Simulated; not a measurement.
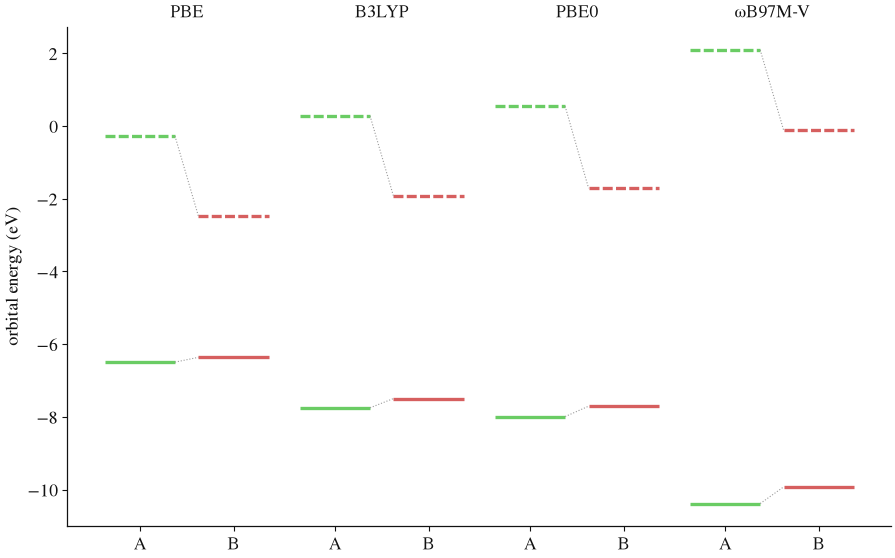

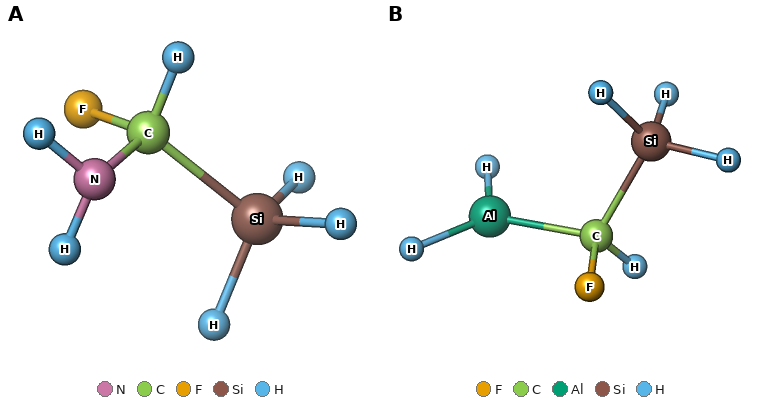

One change: A, CH₆FNSi (SMILES N[C@H](F)[SiH3]), becomes B, CH₆AlFSi (SMILES F[C@@H]([AlH2])[SiH3]). NH₂ on C is replaced by AlH₂. HOMO (solid) and LUMO (dashed) computed in def2-TZVPP at PBE0-D4/def2-TZVP geometries, both minima by their frequencies, gas phase. Empty levels above zero depend strongly on the basis.

Question: What does the change do to HOMO and LUMO?

Answer: PBE: the HOMO rises by 0.13 eV, the LUMO falls by 2.20 eV, and the separation goes from 6.22 to 3.89 eV. B3LYP: the HOMO rises by 0.25 eV, the LUMO falls by 2.21 eV, and the separation goes from 8.03 to 5.57 eV. PBE0: the HOMO rises by 0.29 eV, the LUMO falls by 2.25 eV, and the separation goes from 8.54 to 6.00 eV. ωB97M-V: the HOMO rises by 0.46 eV, the LUMO falls by 2.21 eV, and the separation goes from 12.48 to 9.81 eV.

Question: Do the functionals agree on the effect?

Answer: They agree on the direction for both levels; the HOMO shift lies between 0.13 and 0.46 eV and the LUMO shift between −2.25 and −2.20 eV, while the separations themselves differ by up to 6.3 eV between functionals.
